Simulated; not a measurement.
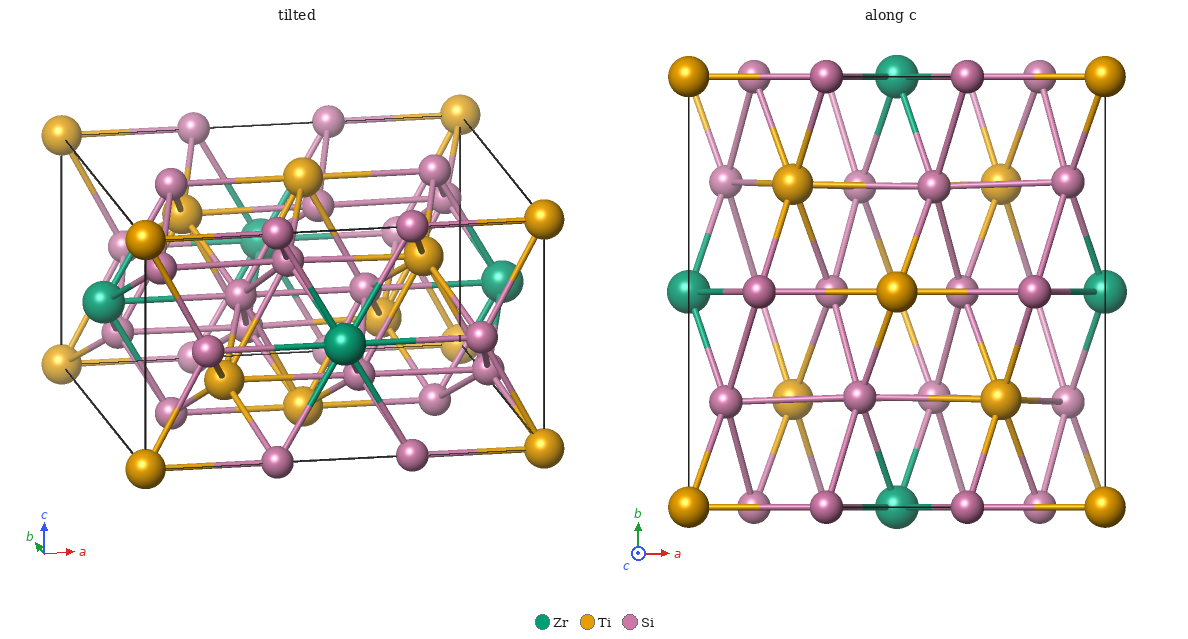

Drawn in the ball-and-stick manner and seen slightly off an axis and along the c axis. The conventional unit cell is outlined; an atom on or near a face, edge or corner is repeated at each equivalent position.

ZrTi3Si8, space group C222 (No. 21), a = 8.393 Å, b = 8.679 Å, c = 4.886 Å, α = 90.00°, β = 90.00°, γ = 90.00°. Origin of the cell: a structure type filled with these elements by a generator (whether the compound takes this form wasn't checked). Earlier steps of the study may have refined or changed the cell and positions. It was run through an electronic-structure code as a DFT input.

This one geometry was computed with an electronic-structure code (DFT, plane waves, PAW) at three levels of theory: LDA, PBE and r2SCAN.

### Which level gives the highest pressure at this volume, and what does that say about its equilibrium volume?

Highest: PBE (0.0 GPa), which points to the largest equilibrium volume. Lowest, with the smallest volume: LDA (-6.6 GPa). Levels within 0.5 GPa of each other can't be told apart.

### How does the band gap change with the level of theory?

All levels give a metal.

### Collect the results in a table.

| level | cutoff (eV) | k-mesh of the run's cell | gap (eV) | pressure (GPa) |
| --- | --- | --- | --- | --- |
| LDA | 420 | 6×6×8 | metal | -6.6 |
| PBE | 420 | 6×6×8 | metal | 0.0 |
| r2SCAN | 500 | 6×6×8 | metal | -1.8 |

Gaps are taken on the k-mesh, the band path or extra points of each run.

Wall-clock times with 12 atoms in the input: PBE single point, 33 s; LDA single point, 34 s; r2SCAN single point, 60 s. They ran on 4 threads of AMD EPYC 9R45 (Zen 5). Launch command: `dft run input.yaml --threads 4 --pin off --max-ram 8192MiB --backend cpu --events-out ev --progress --plain --runs-dir out`. This isn't a like-for-like benchmark. The hosts were shared, and the program was a development build.
